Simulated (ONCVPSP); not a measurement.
## Cs: pseudopotential generation

Caesium (Cs, Z = 55), core [Kr] 4d10, reference valence 5s2 5p6 6s0.75 (an ion of charge +0.25), valence charge 9. Computed at this level: ONCV potential, LDA (Perdew-Zunger), scalar-relativistic, made with ONCVPSP 4.0.1.

**The program's output (extracts)**
```
ONCVPSP  (Optimized Norm-Conservinng Vanderbilt PSeudopotential)
scalar-relativistic version 4.0.1

#   n    l    f        energy (Ha)
    1    0    2.00    -1.3142598E+03
    2    0    2.00    -2.0623081E+02
    2    1    6.00    -1.8510175E+02
    3    0    2.00    -4.2891600E+01
    3    1    6.00    -3.6091504E+01
    3    2   10.00    -2.6082646E+01
    4    0    2.00    -8.1188563E+00
    4    1    6.00    -5.9419446E+00
    4    2   10.00    -2.7729829E+00
    5    0    2.00    -1.0324370E+00
    5    1    6.00    -5.4374173E-01
    6    0    0.75    -1.1410421E-01

Reference configufation results
  iterations    26
  all-electron total energy (Ha)   -7.78081005D+03

Begin loop to  construct optimized pseudo wave functions
and semi-local pseudopoentials for all angular momenta

Calculating optimized projector #   1

 for l=   0

    Fraction of norm inside rc  0.948277
    Optimizing pswf for qcut=   5.60 a_B^-1,  ecut=  15.66 Ha
    Residual kinetic energy error=  7.83D-09 Ha

    Energy error per electron        Cutoff
         Ha          eV             Ha
         0.01000     0.27211        6.26
         0.00100     0.02721        8.57
         0.00010     0.00272       10.56
         0.00001     0.00027       12.15

Calculating optimized projector #   2

 for l=   0

    Fraction of norm inside rc  0.056433
    Optimizing pswf for qcut=   5.60 a_B^-1,  ecut=  15.66 Ha
    Residual kinetic energy error=  2.18D-09 Ha

    Energy error per electron        Cutoff
         Ha          eV             Ha
         0.01000     0.27211        3.55
         0.00100     0.02721        6.98
         0.00010     0.00272        9.29
         0.00001     0.00027       11.16

Calculating optimized projector #   1

 for l=   1

    Fraction of norm inside rc  0.619116
    Optimizing pswf for qcut=   4.30 a_B^-1,  ecut=   9.26 Ha
    Residual kinetic energy error=  1.79D-03 Ha

    Energy error per electron        Cutoff
         Ha          eV             Ha
         0.01000     0.27211        6.14
         0.00100     0.02721       12.12
         0.00010     0.00272       34.72
         0.00001     0.00027       41.07

WARNING wellstate: moderately localized bound state found for n= 5 l=  2
WARNING scattering state with energy  0.05000000
WARNING will be used for the first projector

   Wellstate for l =  2  n =  6
     eigenvalue =   0.0500
     asymptotic potential =   0.5500
     half-point radius = 20.1768

   Wellstate for l =  2  n =  7
     eigenvalue =   0.9500
     asymptotic potential =   1.4500
     half-point radius =  6.5545

Calculating optimized projector #   1

 for l=   2

    Fraction of norm inside rc  0.132786
    Optimizing pswf for qcut=   2.90 a_B^-1,  ecut=   4.22 Ha
    Residual kinetic energy error=  1.53D-04 Ha

    Energy error per electron        Cutoff
         Ha          eV             Ha
         0.01000     0.27211        2.08
         0.00100     0.02721        3.32
         0.00010     0.00272        4.47
         0.00001     0.00027       18.28

Calculating optimized projector #   2

 for l=   2

    Fraction of norm inside rc  0.157695
    Optimizing pswf for qcut=   2.90 a_B^-1,  ecut=   4.22 Ha
    Residual kinetic energy error=  3.10D-03 Ha

    Energy error per electron        Cutoff
         Ha          eV             Ha
         0.01000     0.27211        3.52
         0.00100     0.02721        4.98
         0.00010     0.00272        8.79
         0.00001     0.00027       18.27

Construct Vanderbilt / Kleinmman-Bylander projectors

B matrix Hermiticity error, ll=   0
   1   2    4.3173E-05

  Orthonormal projector coefficients  6.2507E+00  6.1322E-01

B matrix Hermiticity error, ll=   2
   1   2    2.0099E-05

  Orthonormal projector coefficients  6.5060E+00  1.1546E+00

Model core correction analysis
  based on d2Exc/dn_idn_j

d2excae - all-electron derivatives

   -2.208766D-02   -1.914667D-02   -1.765922D-03
   -1.914638D-02   -1.943603D-02   -3.745599D-03
   -1.765370D-03   -3.741885D-03   -3.525816D-02

d2excps - pseudofunction derivatives with no core correction

   -3.221058D-02   -2.461335D-02   -2.581690D-03
   -2.461428D-02   -2.304476D-02   -4.135712D-03
   -2.581483D-03   -4.132088D-03   -3.532666D-02

rms 2nd derivative error    4.433704E-03

rmatch, rhocmatch    1.3446    2.1666

Teter function model core charge with specified parameters

d2excps - pseudofunction derivatives with core correction

   -2.805680D-02   -2.267206D-02   -2.245589D-03
   -2.267236D-02   -2.200473D-02   -3.990679D-03
   -2.245210D-03   -3.987038D-03   -3.529790D-02

rms 2nd derivative error    2.742096E-03

Pseudoatom total energy  -20.349031

Diagnostic tests using Vanderbilt-Kleinman-Bylander pseudopotentials
  1 or more projectors used as specified by nproj input data

   l    rcore       rmatch      e in        delta e   norm test  slope test

   0   2.8063419   2.8915485  -1.0324370  -0.0000005   1.0000717   1.0000676
   0   2.8063419   2.8915485  -0.1141042   0.0000006   1.0000187   1.0000124

   1   2.2091304   2.2762044  -0.5437417  -0.0000024   0.9999988   1.0000085

   2   3.0152015   3.1067496   0.0500000  -0.0000360   1.0000222   1.0000222
   2   3.0152015   3.1067496   0.9500000   0.0000206   1.0001190   1.0001190

 Testing for bound ghosts
   n   l    E NL Schr. Eq   E Basis Diag.   E Cutoff

   1   0       -1.032438       -1.032425     24.17
   2   0       -0.114104       -0.094045     24.17

   2   1       -0.543744       -0.543443     45.50

   3   2       -0.051151       -0.040846     28.35

 Testing for highly-localized positive-energy ghosts
       l    <radius>/rc     E Basis Diag.   E Cutoff

       0        0.176934        0.600309     24.17  WARNING - GHOST(+)

       2        0.436435        8.535513     28.35  WARNING - GHOST(+)

Test configuration 0

   n   l     f        eae           eps        diff
   1   0  2.0000-1314.25975516
   2   0  2.0000 -206.23081486
   2   1  6.0000 -185.10175155
   3   0  2.0000  -42.89160012
   3   1  6.0000  -36.09150364
   3   2 10.0000  -26.08264574
   4   0  2.0000   -8.11885633
   4   1  6.0000   -5.94194457
   4   2 10.0000   -2.77298291
   5   0  2.0000   -1.03243704   -1.03243753   -4.95D-07
   5   1  6.0000   -0.54374173   -0.54374412   -2.38D-06
   6   0  0.7500   -0.11410421   -0.11410356    6.50D-07

    Total energies and differences
      AE_ref= -7.78081005D+03  AE_tst= -7.78081005D+03  dif=  0.00D+00
      PS_ref= -2.03490309D+01  PS_tst= -2.03490309D+01  dif=  2.84D-14
      PSP excitation error= -2.84D-14

Test configuration 1

   n   l     f        eae           eps        diff
   1   0  2.0000-1314.21548441
   2   0  2.0000 -206.18654930
   2   1  6.0000 -185.05748997
   3   0  2.0000  -42.84733440
   3   1  6.0000  -36.04723870
   3   2 10.0000  -26.03837974
   4   0  2.0000   -8.07462543
   4   1  6.0000   -5.89772032
   4   2 10.0000   -2.72877422
   5   0  2.0000   -0.98840421   -0.98839506    9.16D-06
   5   1  6.0000   -0.50004950   -0.50005384   -4.35D-06
   6   0  1.0000   -0.08184826   -0.08184763    6.31D-07

    Total energies and differences
      AE_ref= -7.78081005D+03  AE_tst= -7.78083451D+03  dif= -2.45D-02
      PS_ref= -2.03490309D+01  PS_tst= -2.03734958D+01  dif= -2.45D-02
      PSP excitation error=  4.60D-07

Test configuration 2

   n   l     f        eae           eps        diff
   1   0  2.0000-1314.41120972
   2   0  2.0000 -206.38224179
   2   1  6.0000 -185.25315711
   3   0  2.0000  -43.04302614
   3   1  6.0000  -36.24292544
   3   2 10.0000  -26.23407362
   4   0  2.0000   -8.27009347
   4   1  6.0000   -6.09314633
   4   2 10.0000   -2.92410356
   5   0  2.0000   -1.18262306   -1.18267709   -5.40D-05
   5   1  6.0000   -0.69205680   -0.69205182    4.98D-06

    Total energies and differences
      AE_ref= -7.78081005D+03  AE_tst= -7.78068754D+03  dif=  1.23D-01
      PS_ref= -2.03490309D+01  PS_tst= -2.02265210D+01  dif=  1.23D-01
      PSP excitation error= -4.31D-06

Test configuration 3

   n   l     f        eae           eps        diff
   1   0  2.0000-1314.30735165
   2   0  2.0000 -206.27840230
   2   1  6.0000 -185.14933386
   3   0  2.0000  -42.93918633
   3   1  6.0000  -36.13908880
   3   2 10.0000  -26.13023246
   4   0  2.0000   -8.16639237
   4   1  6.0000   -5.98947125
   4   2 10.0000   -2.82048767
   5   0  2.0000   -1.07968949   -1.07970331   -1.38D-05
   5   1  6.0000   -0.59052992   -0.59052972    1.96D-07
   6   0  0.5000   -0.14735360   -0.14735317    4.32D-07

    Total energies and differences
      AE_ref= -7.78081005D+03  AE_tst= -7.78077738D+03  dif=  3.27D-02
      PS_ref= -2.03490309D+01  PS_tst= -2.03163603D+01  dif=  3.27D-02
      PSP excitation error= -1.08D-06

Test configuration 4

   n   l     f        eae           eps        diff
   1   0  2.0000-1314.65776292
   2   0  2.0000 -206.62574793
   2   1  6.0000 -185.49666446
   3   0  2.0000  -43.28554463
   3   1  6.0000  -36.48541213
   3   2 10.0000  -26.47662457
   4   0  2.0000   -8.50727177
   4   1  6.0000   -6.32930894
   4   2 10.0000   -3.15707951
   5   0  1.0000   -1.36386699   -1.36490936   -1.04D-03
   5   1  6.0000   -0.85054245   -0.84971636    8.26D-04
   6   0  1.0000   -0.28113423   -0.28121468   -8.04D-05

    Total energies and differences
      AE_ref= -7.78081005D+03  AE_tst= -7.77966280D+03  dif=  1.15D+00
      PS_ref= -2.03490309D+01  PS_tst= -1.92009722D+01  dif=  1.15D+00
      PSP excitation error= -8.06D-04
```

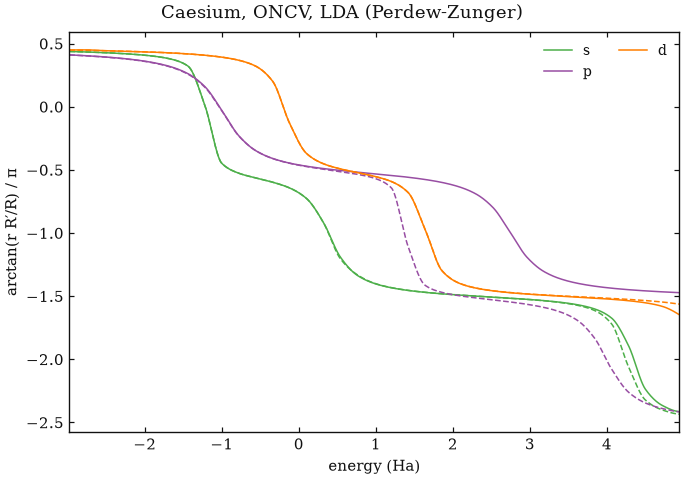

Figure 1. Unwrapped phase arctan(r R′/R) in units of π against energy, all-electron (solid) and pseudo (dashed); the pseudo phase is matched to the all-electron one at the reference energy. Here R(r) is the radial function. Not drawn: f: not judged.

- Range over which the phases agree within 0.05 rad: s: up to about 0.5 Ha; p: up to about 0.7 Ha; d: up to about 4.4 Ha.
- Ghost states: Going away from the reference energies, the phases part by more than π/2 in: p at about 1.4 Ha (above its reference energy, pseudo phase lower). Such a step is either a state that only one of the two atoms has or an ordinary level shifted in energy. The separate test gives: no bound ghost flagged; GHOST(+) flagged for s at 16.3 eV, d at 232.3 eV.
- Poles, where the radial function vanishes at the test radius: s: all-electron at -0.9 and 2.3 Ha, pseudo at -0.9 and 2.3 Ha; p: all-electron at 0.5 Ha, pseudo at 0.4 and 2.1 Ha; d: all-electron at 0.6 and 3.4 Ha, pseudo at 0.6 and 3.5 Ha.

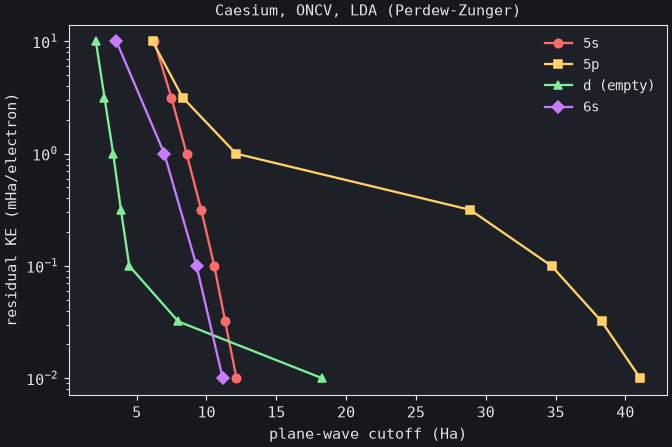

Figure 2. Residual kinetic energy of the pseudo-waves (the first of each channel, and further valence shells) beyond the plane-wave cutoff, as the generator prints it.

- Hardest wave at 1 mHa per electron: 5p, with rc = 2.20 bohr and qcut = 4.3 1/bohr. The optimisation minimises, but can't always remove, the kinetic energy above qcut²/2 = 9.2 Ha, and a larger rc would as a rule soften the wave at some cost in transferability.
- Cutoffs for 1 mHa per electron: 5p: 12 Ha; 5s: 8.6 Ha; 6s: 7.0 Ha; d (empty): 3.3 Ha.
- Cutoffs for the occupied states: 12 Ha for 1 mHa and 35 Ha for 0.1 mHa per electron. The first is set by 5p.

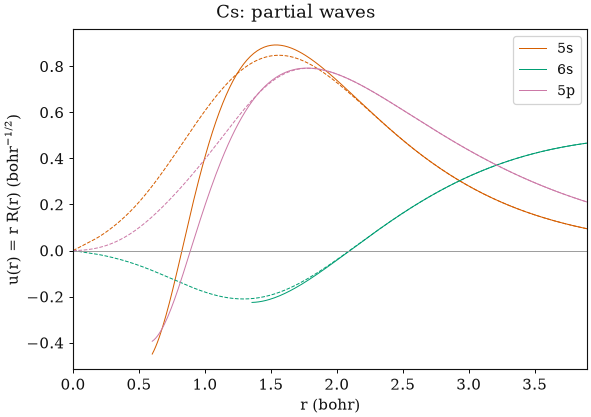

Figure 3. Partial waves u(r) = r R(r), all-electron (solid) and pseudo (dashed). The innermost oscillations of some all-electron curves aren't drawn. Reference configuration 5s2 5p6 6s0.75.

- Matching radii: 5s at 2.80 bohr; 6s at 2.80 bohr; 5p at 2.20 bohr. The curves merge smoothly, so the plot gives these only roughly.
- Nodes of the pseudo-waves: 5s has no node; 6s has a node at about 2.1 bohr; 5p has no node. A node in 6s is expected, since a lower shell of the same l is also in the valence and the two must stay orthogonal.

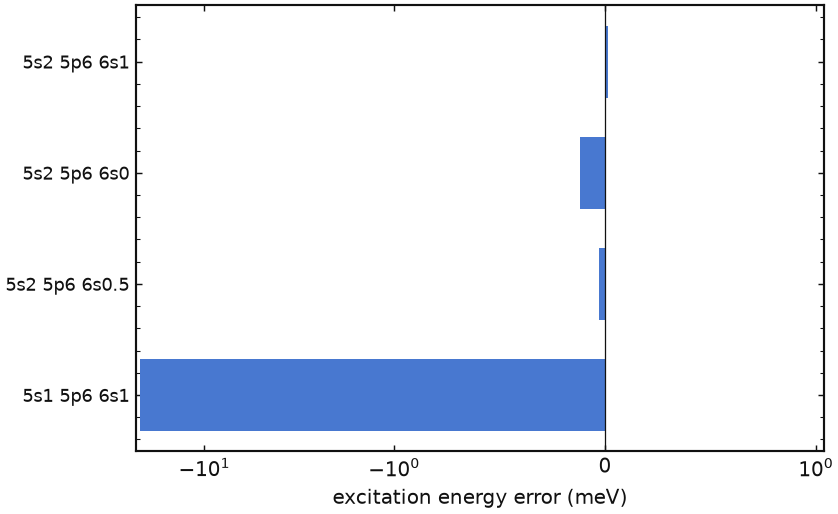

Figure 4. Errors, all-electron minus pseudo, of the energies of valence configurations relative to the unpolarised reference 5s2 5p6 6s0.75.

- Worst configuration: 5s1 5p6 6s1 (charge +1): the error is -22 meV on an all-electron energy of +31.22 eV relative to the reference, or 0.07 %.
- Errors in meV: 5s2 5p6 6s1: 0.0; 5s2 5p6 6s0: -0.1; 5s2 5p6 6s0.5: 0.0; 5s1 5p6 6s1: -22.
- Configurations within 10 meV and within 50 meV: 3 and 4 of 4.

**Input**
```
# ATOM AND REFERENCE CONFIGURATION
# atsym  z   nc   nv     iexc    psfile
  Cs 55.00    9    3        3      upf
#
#   n    l    f
    1    0    2.00
    2    0    2.00
    2    1    6.00
    3    0    2.00
    3    1    6.00
    3    2   10.00
    4    0    2.00
    4    1    6.00
    4    2   10.00
    5    0    2.00
    5    1    6.00
    6    0    0.75
#
# PSEUDOPOTENTIAL AND OPTIMIZATION
# lmax
    2
#
#   l,   rc,      ep,       ncon, nbas, qcut
    0    2.80    0.00    3    7    5.60
    1    2.20    0.00    5    8    4.30
    2    3.00    0.07    3    7    2.90
#
# LOCAL POTENTIAL
# lloc, lpopt,  rc(5),   dvloc0
    4    5    1.50    2.00
#
# VANDERBILT-KLEINMAN-BYLANDER PROJECTORs
# l, nproj, debl
    0    2    2.60
    1    1    2.40
    2    2    0.90
#
# MODEL CORE CHARGE
# icmod, fcfact, rcfact
    3    1.50    1.25
#
# LOG DERIVATIVE ANALYSIS
# epsh1, epsh2, depsh
   -3.00    5.00    0.02
#
# OUTPUT GRID
# rlmax, drl
    6.00    0.01
#
# TEST CONFIGURATIONS
# ncnf
    4
# nvcnf
#   n    l    f
    3
    5    0    2.00
    5    1    6.00
    6    0    1.00
#
    3
    5    0    2.00
    5    1    6.00
    6    0    0.00
#
    3
    5    0    2.00
    5    1    6.00
    6    0    0.50
#
    3
    5    0    1.00
    5    1    6.00
    6    0    1.00
#
```

Launched with:
```bash
oncvpsp.x < Cs.dat > Cs.out
```

**Results in brief**

- outcome: generated, with a spurious state above the valence levels
- cutoffs needed: 12 Ha and 35 Ha (the cutoffs at which the residual kinetic energy of the hardest occupied pseudo-wave falls to 1 and 0.1 mHa per electron)
- ghost test: no bound ghost flagged; GHOST(+) flagged for s at 16.3 eV, d at 232.3 eV
- largest excitation error: -22 meV (all-electron minus pseudo) for 5s1 5p6 6s1, out of 4 test configurations
- rms error of d²Exc/dni dnj: 4.43 mHa without and 2.74 mHa with the model core
- clearest signs, in the scattering phases, of states that the all-electron atom lacks: p near 2.1 Ha
- range over which the phases arctan(r R′/R) at the test radius agree within 0.05 rad (a looser test near the poles than one of phase shifts): s: up to about 0.5 Ha; p: up to about 0.7 Ha; d: up to about 4.4 Ha; f: not judged, local potential alone
- hardware: 1 CPU thread, shared host
- wall time: 3.1 s

**Remarks**

The scattering phases show a p state near 2.1 Ha, 2.7 Ha above the channel's reference energy, that the all-electron atom lacks; it spoils states at that energy. Warnings of the program, in the generation or the tests: wellstate: moderately localized bound state found for n= 5 l= 2.
